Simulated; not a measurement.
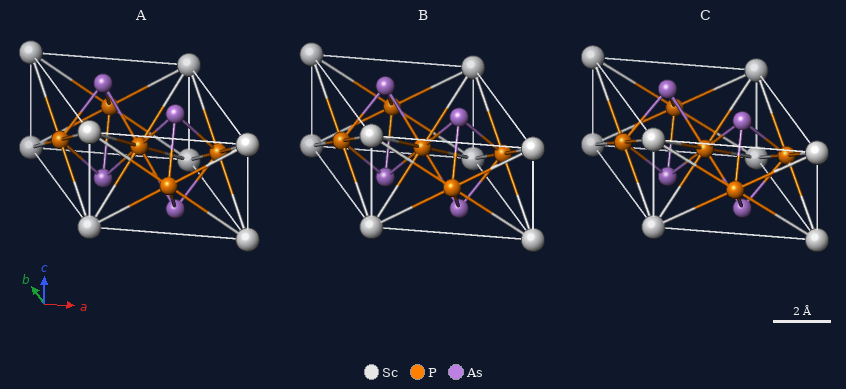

3 geometries from one relaxation of crystalline ScAs2P3 (built on the ZrCo3B2 type) (coarse preliminary run), in shuffled order. A ball-and-stick model of the cell of the calculation, seen from a free direction.

Case: ZrCo3B2 type (P6/mmm, No. 191).

Computed with an electronic-structure code, DFT PBE, scalar-relativistic, plane waves, PAW. (plane-wave cutoff 420 eV; k-point mesh 3 × 3 × 6; occupations gaussian; smearing width 0.1 eV; no spin polarisation; cell and atoms relaxed; force threshold 0.04 eV/Å; at most 70 steps)

> Order the frames from highest to lowest energy.

C, B, A. They are steps 0, 1, 4, at +53.5 meV per atom, +19.8 meV per atom relative to the last. Over 3 accepted moves (4 points after the start) the energy falls by 53.5 meV per atom. All forces vanish by symmetry, so only the cell relaxes. The pressure goes from 3.76 to 0.10 GPa. At 1 point the geometry stayed and the basis and grid were re-selected for the new cell (energy shift of 0.4 meV per atom at most each time). The atoms keep their places relative to the cell (all moves are under 0.005 Å). Cell: a = b 5.891 → 5.696 Å (−3.3 %), c 3.686 → 4.004 Å (+8.6 %). Volume +1.6 %. Among the contacts that change: As–P 2.508 → 2.591 Å, P–Sc 3.475 → 3.481 Å. Bond angles that change, for instance: As–P–As 85.4° → 78.8°, P–As–P 94.6° → 101.2°, As–P–As 94.6° → 101.2°. The space group stays P6/mmm (No. 191).

Cost: the PBE cell relaxation behind this (6 atoms in its input) needed 18 s on one thread of Arm Neoverse V1, with a peak memory of 0.39 GiB. Command: `dft run input.yaml --threads 1 --pin off --max-ram 2560MiB --backend cpu --events-out ev --progress --plain --runs-dir out`. The host was shared, and the program was a development build.
